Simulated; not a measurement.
**Two runs on Zr$_{8}$CN$_{4}$O**

System: Zr$_{8}$CN$_{4}$O (slab, 14 atoms in the cell).
Method of the first run: DFT PBE+D3(BJ), scalar-relativistic, plane waves, PAW, PAW set soft_1, no spin polarisation.

Text and figures count atoms from 1; the logs count them from 0 in places.

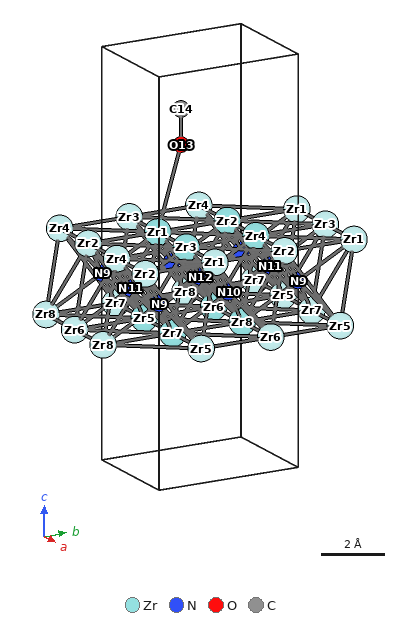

**Figure 1.** The structure (ball-and-stick view of the cell of the calculation, with the vacuum cut short, seen slightly off an axis; neighbours outside the cell are drawn fainter; atoms are numbered from 1 in the order of the input). An atom can appear more than once, as a periodic image.

## The input, the first run
```yaml
crystal:
  lattice:
    - [6.4348065159, -1.0e-10, 0.0]
    - [-3.2174032579, 5.5727059112, 0.0]
    - [0.0, 0.0, 20.8455028828]
  atoms:
    - { symbol: Zr, position: [0.1666666667, 0.3333333333, 0.3116021196] }
    - { symbol: Zr, position: [0.1666666667, 0.8333333333, 0.3116021196] }
    - { symbol: Zr, position: [0.6666666667, 0.3333333333, 0.3116021196] }
    - { symbol: Zr, position: [0.6666666667, 0.8333333333, 0.3116021196] }
    - { symbol: Zr, position: [0.3333333333, 0.1666666667, 0.1918879109] }
    - { symbol: Zr, position: [0.3333333333, 0.6666666667, 0.1918879109] }
    - { symbol: Zr, position: [0.8333333333, 0.1666666667, 0.1918879109] }
    - { symbol: Zr, position: [0.8333333333, 0.6666666667, 0.1918879109] }
    - { symbol: "N", position: [0.0, 0.0, 0.2517450153] }
    - { symbol: "N", position: [0.0, 0.5, 0.2517450153] }
    - { symbol: "N", position: [0.5, 0.0, 0.2517450153] }
    - { symbol: "N", position: [0.5, 0.5, 0.2517450153] }
    - { symbol: O, position: [0.1666666667, 0.5, 0.4411264595] }
    - { symbol: C, position: [0.1666666667, 0.5, 0.4962942339] }
basis:
  ecutwfc: 420
kpoints:
  mp_grid: { grid: [6, 6, 1] }
hamiltonian:
  xc: pbe
  pseudopotentials: { kind: paw, paw: { folder: soft_1 } }
  dispersion: d3bj
scf:
  occupations: { method: gaussian, width: 0.1 }
output:
  forces: true
  eigenvalues: true
efield:
  axis: 3
  dipole_correction: true
  ramp_width: 0.04
```

Command:
```bash
dft run input.yaml --threads 1 --pin off --max-ram 3072MiB --backend cpu --events-out ev --progress --plain --runs-dir out
```

Hardware: 1 thread of Arm Neoverse V2, 24 GiB of memory available, shared host.

## Output, shortened to warnings, some set-up lines, iterations and results (the first run)
```
Basis set: ecut = 420 eV, 14613 PW (Γ), exchange–correlation on 90×90×288 points (8 copies of the dense FFT grid, shifted against one another)
Symmetry: 1 space group operations
k-points: 20 of 36 (time reversal used)
Initial density: superposition of atomic densities (neutral atoms: chi_scale 0, normalization atom)
[...]
SCF iter   1: F=—  HF=-35849.227019 eV  |F-HF|=—  |Δ(HF+E_count)|=         —  Δρ=6.56e-2  dr2=8.49e1  ethr=3.10e-3  p=-0.000 e·Å  D=-4.88e-7 V/Å  ΔV_dip=0.00 eV  …
SCF iter   2: F=—  HF=-35834.221952 eV  |F-HF|=—  |Δ(HF+E_count)|=    1.50e1  Δρ=3.96e-2  dr2=1.08e1  ethr=3.10e-3  p=0.307 e·Å  D=7.44e-2 V/Å  ΔV_dip=-1.55 eV  …
SCF iter   3: F=—  HF=-35835.017029 eV  |F-HF|=—  |Δ(HF+E_count)|=   7.95e-1  Δρ=4.07e-2  dr2=1.03e1  ethr=3.10e-3  p=0.007 e·Å  D=1.71e-3 V/Å  ΔV_dip=-0.04 eV  …
SCF iter   4: F=—  HF=-35832.812588 eV  |F-HF|=—  |Δ(HF+E_count)|=    2.20e0  Δρ=1.01e-2  dr2=9.04e-1  ethr=3.10e-3  p=0.042 e·Å  D=1.01e-2 V/Å  ΔV_dip=-0.21 eV  …
SCF iter   5: F=—  HF=-35832.659249 eV  |F-HF|=—  |Δ(HF+E_count)|=   1.53e-1  Δρ=2.26e-3  dr2=3.29e-2  ethr=7.18e-4  p=0.063 e·Å  D=1.53e-2 V/Å  ΔV_dip=-0.32 eV  …
SCF iter   6: F=—  HF=-35832.657435 eV  |F-HF|=—  |Δ(HF+E_count)|=   1.81e-3  Δρ=4.64e-4  dr2=3.27e-3  ethr=2.61e-5  p=0.069 e·Å  D=1.67e-2 V/Å  ΔV_dip=-0.35 eV  …
SCF iter   7: F=—  HF=-35832.657647 eV  |F-HF|=—  |Δ(HF+E_count)|=   2.12e-4  Δρ=2.75e-4  dr2=7.16e-4  ethr=2.59e-6  p=0.065 e·Å  D=1.58e-2 V/Å  ΔV_dip=-0.33 eV  …
SCF iter   8: F=—  HF=-35832.657799 eV  |F-HF|=—  |Δ(HF+E_count)|=   1.52e-4  Δρ=8.83e-5  dr2=1.12e-4  ethr=5.68e-7  p=0.063 e·Å  D=1.53e-2 V/Å  ΔV_dip=-0.32 eV  …
SCF iter   9: F=—  HF=-35832.657822 eV  |F-HF|=—  |Δ(HF+E_count)|=   2.31e-5  Δρ=3.92e-5  dr2=1.90e-5  ethr=8.89e-8  p=0.063 e·Å  D=1.53e-2 V/Å  ΔV_dip=-0.32 eV  …
SCF iter  10: F=—  HF=-35832.657779 eV  |F-HF|=—  |Δ(HF+E_count)|=   4.33e-5  Δρ=1.94e-5  dr2=3.40e-6  ethr=1.51e-8  p=0.063 e·Å  D=1.54e-2 V/Å  ΔV_dip=-0.32 eV  …
SCF iter  11: F=—  HF=-35832.657779 eV  |F-HF|=—  |Δ(HF+E_count)|=   3.32e-7  Δρ=4.96e-6  dr2=3.32e-7  ethr=2.70e-9  p=0.063 e·Å  D=1.54e-2 V/Å  ΔV_dip=-0.32 eV  …
SCF iter  12: F=-35832.657779 eV  HF=-35832.657779 eV  |F-HF|=5.47e-9  |Δ(HF+E_count)|=   2.21e-7  Δρ=2.10e-6  dr2=6.34e-8  ethr=7.94e-11  p=0.063 e·Å  D=1.54e-2 V/Å  …
SCF 1 converged in 12 iterations: F = -35832.657779 eV  dr2 = 6.34e-8
SCF converged after 12 iterations
Free energy (F): -35832.657779 eV
Harris-Foulkes:  -35832.657779 eV  (|F-HF|=5.47e-9)
Internal energy: -35832.570725 eV  (E = F + TS)
E sigma→0 (E₀):  -35832.614252 eV
Entropy (-TS):   -0.087055 eV (-6.218 meV/atom)
Fermi energy:    1.238790 eV
Dipole field:    D = 0.015326 V/Å  (p = 0.063313 e·Å, saw-weighted, corrected)
Work function:   Φ+ = 4.1382 eV   Φ− = 4.4576 eV
Levels:          The Fermi level and band energies are counted from a zero that moves with the ramp; work functions are not
--- Per-component energies (eV) ---
  E_band       = -2317.855987
  E_kinetic    = 3295.052102
  E_local      = -81752.991875  (includes V_loc(G=0)·N_el)
  E_nonlocal   = 814.725661
  E_hartree    = 39057.826381
  E_xc         = -1591.041686
  E_vxc        = -1909.079108  (∫ρ·V_xc dr)
  E_paw        = -24483.971108  (= ΣΔE_a)
  E_vpaw       = -884.282833  (= ΣTr[D̂ρ^β])
  E_aug_tail   = 0.004006  (compensation charges beyond the density's cutoff)
  E_efield     = 0.000485  (sawtooth field / dipole correction)
  E_vefield    = 3.042844  (∫n·V_field dr)
  E_ewald      = 28831.231253
  E_disp       = -3.405944  (pairwise vdW)
  E_smearing   = -0.087055  (= −TS)
  E_closure    = -0.000000  (closes the sum)
  Σ components = -35832.657779   (vs F -35832.657779, Δ=0.00e0)
--- Forces (eV/Å), atoms counted from 1 ---
  atom   1  Zr    -0.03016759     0.01059850     0.34069082
  atom   2  Zr    -0.07484902     0.11541494    -0.11039569
  atom   3  Zr    -0.07948631    -0.05749440    -0.11853944
  atom   4  Zr     0.07760901     0.04365492    -0.11183956
  atom   5  Zr     0.03895567     0.00134754    -0.00387908
  atom   6  Zr    -0.01535432     0.01318459    -0.00484945
  atom   7  Zr    -0.02280033     0.02504287     0.01017342
  atom   8  Zr     0.02391845    -0.03183912    -0.02646492
  atom   9  N      0.00844973     0.03737309     0.01930982
  atom  10  N     -0.01730752     0.02102406    -0.04285327
  atom  11  N      0.01059347    -0.01726665    -0.05356592
  atom  12  N     -0.01774645     0.02037413    -0.03545656
  atom  13  O      0.13508554    -0.26382990     0.95947931
  atom  14  C     -0.03690637     0.08240305    -0.82162773
  max |Σ_I F_I| component: 1.82e-4 eV/Å
```

For the second run the input was changed thus:
```diff
-    - { symbol: O, position: [0.1666666667, 0.5, 0.4411264595] }
-    - { symbol: C, position: [0.1666666667, 0.5, 0.4962942339] }
+    - { symbol: O, position: [0.25, 0.6666666667, 0.4411264595] }
+    - { symbol: C, position: [0.25, 0.6666666667, 0.4962942339] }
```

Predict how the results change.

With the same functional and potentials, the second run lies 4.7 meV per atom higher. The largest force goes from 1.004 to 1.137 eV/Å. The work function goes from 4.14 to 4.08 eV. The number of SCF iterations is the same.

## Output, shortened to warnings, some set-up lines, iterations and results (the second run)
```
Basis set: ecut = 420 eV, 14613 PW (Γ), exchange–correlation on 90×90×288 points (8 copies of the dense FFT grid, shifted against one another)
Symmetry: 1 space group operations
k-points: 20 of 36 (time reversal used)
Initial density: superposition of atomic densities (neutral atoms: chi_scale 0, normalization atom)
[...]
SCF iter   1: F=—  HF=-35849.198135 eV  |F-HF|=—  |Δ(HF+E_count)|=         —  Δρ=6.57e-2  dr2=8.51e1  ethr=3.10e-3  p=-0.000 e·Å  D=-4.88e-7 V/Å  ΔV_dip=0.00 eV  …
SCF iter   2: F=—  HF=-35834.119757 eV  |F-HF|=—  |Δ(HF+E_count)|=    1.51e1  Δρ=3.92e-2  dr2=1.06e1  ethr=3.10e-3  p=0.319 e·Å  D=7.72e-2 V/Å  ΔV_dip=-1.61 eV  …
SCF iter   3: F=—  HF=-35834.660544 eV  |F-HF|=—  |Δ(HF+E_count)|=   5.41e-1  Δρ=3.82e-2  dr2=9.30e0  ethr=3.10e-3  p=-0.025 e·Å  D=-6.02e-3 V/Å  ΔV_dip=0.13 eV  …
SCF iter   4: F=—  HF=-35832.739212 eV  |F-HF|=—  |Δ(HF+E_count)|=    1.92e0  Δρ=9.95e-3  dr2=9.17e-1  ethr=3.10e-3  p=0.035 e·Å  D=8.50e-3 V/Å  ΔV_dip=-0.18 eV  …
SCF iter   5: F=—  HF=-35832.591852 eV  |F-HF|=—  |Δ(HF+E_count)|=   1.47e-1  Δρ=2.16e-3  dr2=3.02e-2  ethr=7.28e-4  p=0.076 e·Å  D=1.83e-2 V/Å  ΔV_dip=-0.38 eV  …
SCF iter   6: F=—  HF=-35832.591500 eV  |F-HF|=—  |Δ(HF+E_count)|=   3.52e-4  Δρ=4.79e-4  dr2=2.99e-3  ethr=2.39e-5  p=0.083 e·Å  D=2.00e-2 V/Å  ΔV_dip=-0.42 eV  …
SCF iter   7: F=—  HF=-35832.591863 eV  |F-HF|=—  |Δ(HF+E_count)|=   3.64e-4  Δρ=2.69e-4  dr2=6.48e-4  ethr=2.37e-6  p=0.077 e·Å  D=1.87e-2 V/Å  ΔV_dip=-0.39 eV  …
SCF iter   8: F=—  HF=-35832.592033 eV  |F-HF|=—  |Δ(HF+E_count)|=   1.69e-4  Δρ=8.17e-5  dr2=9.31e-5  ethr=5.14e-7  p=0.075 e·Å  D=1.81e-2 V/Å  ΔV_dip=-0.38 eV  …
SCF iter   9: F=—  HF=-35832.592011 eV  |F-HF|=—  |Δ(HF+E_count)|=   2.15e-5  Δρ=3.37e-5  dr2=1.44e-5  ethr=7.39e-8  p=0.075 e·Å  D=1.81e-2 V/Å  ΔV_dip=-0.38 eV  …
SCF iter  10: F=—  HF=-35832.592015 eV  |F-HF|=—  |Δ(HF+E_count)|=   3.40e-6  Δρ=1.56e-5  dr2=2.11e-6  ethr=1.14e-8  p=0.075 e·Å  D=1.81e-2 V/Å  ΔV_dip=-0.38 eV  …
SCF iter  11: F=—  HF=-35832.592015 eV  |F-HF|=—  |Δ(HF+E_count)|=   6.37e-7  Δρ=4.85e-6  dr2=2.69e-7  ethr=1.68e-9  p=0.075 e·Å  D=1.82e-2 V/Å  ΔV_dip=-0.38 eV  …
SCF iter  12: F=-35832.592015 eV  HF=-35832.592015 eV  |F-HF|=8.17e-9  |Δ(HF+E_count)|=   1.83e-7  Δρ=2.31e-6  dr2=6.11e-8  ethr=7.94e-11  p=0.075 e·Å  D=1.82e-2 V/Å  …
SCF 1 converged in 12 iterations: F = -35832.592015 eV  dr2 = 6.11e-8
SCF converged after 12 iterations
Free energy (F): -35832.592015 eV
Harris-Foulkes:  -35832.592015 eV  (|F-HF|=8.17e-9)
Internal energy: -35832.504480 eV  (E = F + TS)
E sigma→0 (E₀):  -35832.548248 eV
Entropy (-TS):   -0.087535 eV (-6.253 meV/atom)
Fermi energy:    1.264591 eV
Dipole field:    D = 0.018132 V/Å  (p = 0.074901 e·Å, saw-weighted, corrected)
Work function:   Φ+ = 4.0804 eV   Φ− = 4.4584 eV
Levels:          The Fermi level and band energies are counted from a zero that moves with the ramp; work functions are not
--- Per-component energies (eV) ---
  E_band       = -2315.830434
  E_kinetic    = 3295.046663
  E_local      = -81751.348521  (includes V_loc(G=0)·N_el)
  E_nonlocal   = 814.833322
  E_hartree    = 39057.680642
  E_xc         = -1591.029109
  E_vxc        = -1909.062155  (∫ρ·V_xc dr)
  E_paw        = -24483.973762  (= ΣΔE_a)
  E_vpaw       = -884.287256  (= ΣTr[D̂ρ^β])
  E_aug_tail   = 0.004010  (compensation charges beyond the density's cutoff)
  E_efield     = 0.000679  (sawtooth field / dipole correction)
  E_vefield    = 3.599962  (∫n·V_field dr)
  E_ewald      = 28829.688582
  E_disp       = -3.406986  (pairwise vdW)
  E_smearing   = -0.087535  (= −TS)
  E_closure    = 0.000000  (closes the sum)
  Σ components = -35832.592015   (vs F -35832.592015, Δ=0.00e0)
--- Forces (eV/Å), atoms counted from 1 ---
  atom   1  Zr     0.02343101    -0.16291757    -0.06305546
  atom   2  Zr    -0.07411906     0.04102341     0.14845686
  atom   3  Zr    -0.05223762    -0.01048965    -0.08290321
  atom   4  Zr     0.15135059     0.07910564    -0.11147796
  atom   5  Zr     0.03619835     0.02359812     0.01043759
  atom   6  Zr     0.00566871    -0.00801360    -0.01764475
  atom   7  Zr    -0.02913695     0.02894989    -0.00987244
  atom   8  Zr     0.00934417    -0.04039308     0.00955391
  atom   9  N      0.02813994    -0.00194543     0.04517661
  atom  10  N      0.01017620    -0.01098844    -0.06107002
  atom  11  N      0.01717539    -0.01680552    -0.06182156
  atom  12  N     -0.01163085     0.01506394    -0.06610067
  atom  13  O     -0.17216538     0.09155750     1.11977978
  atom  14  C      0.05778211    -0.02774602    -0.85940973
  max |Σ_I F_I| component: 4.89e-5 eV/Å
```

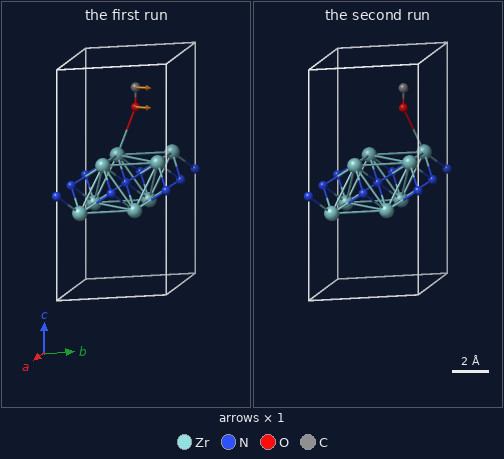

**Figure 2.** The two input geometries at one scale (ball-and-stick view of the cell of the calculation, with the vacuum cut short, seen slightly off an axis). The orange arrows on the first give the shifts of the atoms relative to the cell, at true length. The largest moves, 0.93 Å, are those of O and C atoms. Largest moves by element: O 0.93 Å, C 0.93 Å. Zr and N stay in place. The cell stays as it was. Among the contacts that change: O–Zr 2.905 → 3.321 Å, O–Zr 3.448 → 3.050 Å.

## The two runs side by side

| quantity | the first run | the second run |
| --- | --- | --- |
| outcome | converged | converged |
| free energy per atom (eV) | −2559.4756 | −2559.4709 |
| energy per atom, smearing taken to zero (eV) | −2559.4724 | −2559.4677 |
| gap on the mesh (eV) | 0.00 | 0.00 |
| work function (eV) | 4.14 | 4.08 |
| largest force (eV/Å) | 1.004 | 1.137 |
| SCF iterations | 12 | 12 |
| irreducible k-points | 20 | 20 |
| plane waves at Γ | 14613 | 14613 |
| wall time (shared host) | 1.9 min | 1.8 min |
